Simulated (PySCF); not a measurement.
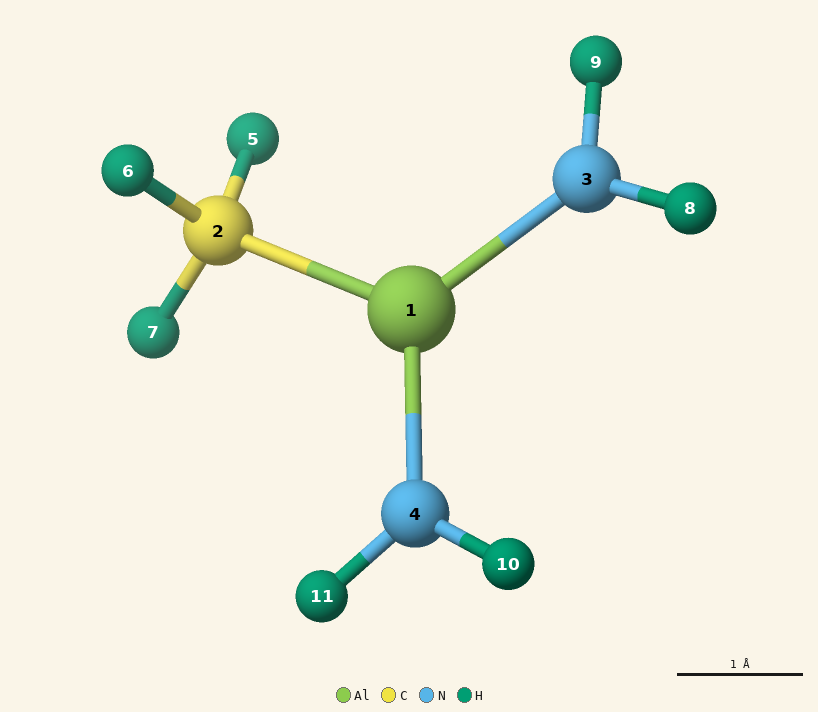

The view is orthographic, and the bar gives the scale. Computed geometry: PBE0-D4/def2-TZVP optimisation. No frequency run is at hand to confirm it as a minimum.

Give an XYZ file in the frame of the picture: x to the right, y up, z towards the viewer, origin at the mean of the atomic positions.

```xyz
11
CH7AlN2
Al   0.18  -0.07   0.11
C   -1.37   0.56  -0.89
N    1.58   0.98   0.36
N    0.21  -1.71   0.79
H   -1.09   1.30  -1.65
H   -2.10   1.04  -0.23
H   -1.89  -0.26  -1.40
H    2.42   0.74   0.88
H    1.66   1.91   0.01
H    0.96  -2.11   1.33
H   -0.54  -2.37   0.69
```

Cost: a run of the PBE0-D4/def2-TZVP relaxation behind this (11 atoms in its input) needed 77 s on 4 threads of Arm Neoverse V1. The host was shared with other jobs.
